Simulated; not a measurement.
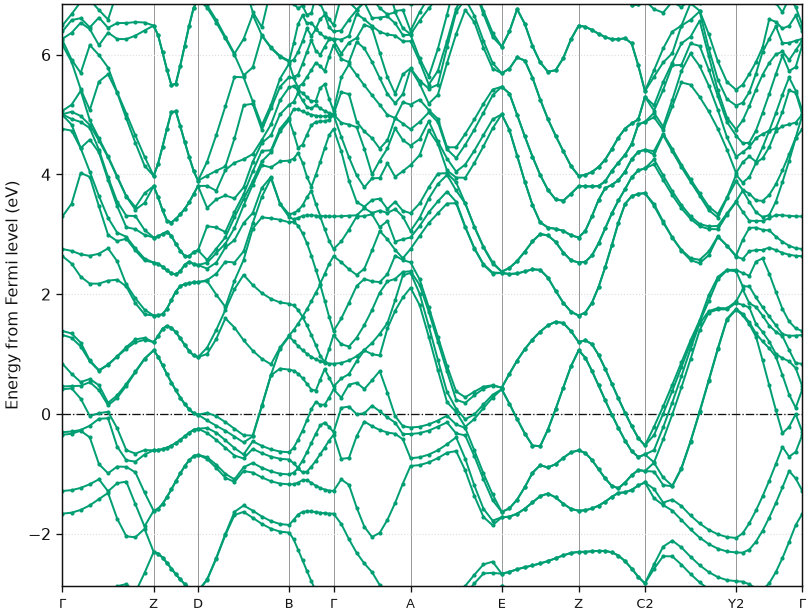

Band structure. Energies are counted from the Fermi level. The path runs straight from each named point to the next.

System: Li2Mg, space group P2_1/m (No. 11), 12 atoms in the cell.

Computed with an electronic-structure code: DFT r2SCAN, scalar-relativistic, plane waves, PAW, no spin polarisation, 6×8×4 k mesh, 500 eV cutoff.

### Does this material conduct, going by its bands?

A metal: 6 bands cross the Fermi level along this path.

### Which levels at E lie nearest to the Fermi level?

At E the nearest levels lie 1.64 eV below and 0.41 eV above the Fermi level.

The structure is an invented one, so it need not be a known or stable phase.

Cost: the r2SCAN single point behind this (12 atoms in its input) took 3 min of wall time on 4 threads of Arm Neoverse N1, with a peak memory of 2.1 GiB. The host was shared, and the program was a development build.
